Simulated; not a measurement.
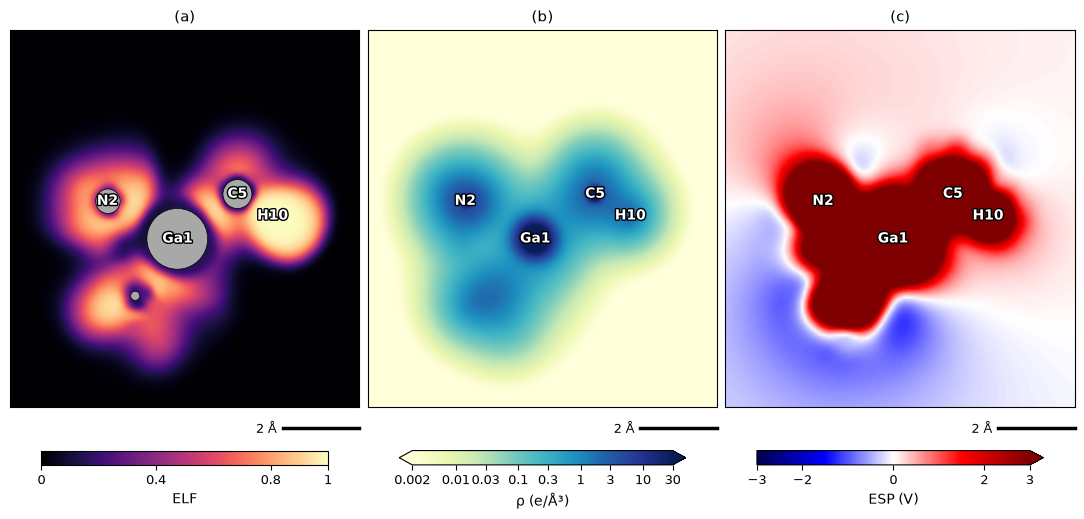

*C₂H₈GaN. (a) electron localisation function; (b) total electron density; (c) electrostatic potential on the plane of atoms Ga1, C5 and H10. Grey discs cover the atomic cores in the ELF map.*

A transition-state structure; geometry: PBE0-D4/def2-TZVP.

All numbers below come from RKS PBE0-D4/def2-TZVPP.

```yaml
atoms:
  - { symbol: Ga, position_ang: [-0.3149, -0.3161, -0.1929] }
  - { symbol: N, position_ang: [1.1133, 0.5764, 0.9978] }
  - { symbol: C, position_ang: [1.1416, -1.4397, -0.6060] }
  - { symbol: H, position_ang: [1.6549, -0.2735, 0.2251] }
  - { symbol: C, position_ang: [-1.9489, 0.7273, -0.4339] }
  - { symbol: H, position_ang: [1.1624, 0.4856, 2.0063] }
  - { symbol: H, position_ang: [1.4091, 1.5136, 0.7515] }
  - { symbol: H, position_ang: [1.3536, -2.1327, 0.2180] }
  - { symbol: H, position_ang: [1.2261, -1.9572, -1.5604] }
  - { symbol: H, position_ang: [-2.6357, 0.2492, -1.1327] }
  - { symbol: H, position_ang: [-1.7094, 1.7275, -0.8023] }
  - { symbol: H, position_ang: [-2.4521, 0.8396, 0.5295] }
```

> What do the fields say about this system?

The plane passes through Ga, N, C and H nuclei. Ga–N (2.06 Å): ρ is about 0.56 e/Å³ halfway; the ELF peaks at about 0.90 in the valence shell of N, 0.6 Å from its nucleus, and is about 0.35 at the midpoint. C–Ga (1.95 Å): ρ at the midpoint is about 0.81 e/Å³; the ELF peaks at about 0.90 in the valence shell of C, 0.7 Å from its nucleus, and is about 0.55 at the midpoint. C–H (1.09 Å): the density is about 2 e/Å³ at the midpoint; the ELF climbs to about 1 towards the hydrogen, as it does in any bond to H (an ordinary covalent bond to hydrogen). Outside the dense part of the molecule the potential is most negative (−1.2 V) near H9, which lies off the plane.

Run time: the PBE0-D4/def2-TZVPP run behind this (12 atoms in its input) took 1.9 s of wall time on 8 threads of Arm Neoverse V1. Command: `dft run in.yaml --threads 8 --pin off --events-out ev --progress --plain --max-ram 19148MiB`. The host was shared with other jobs. The program was a development build.
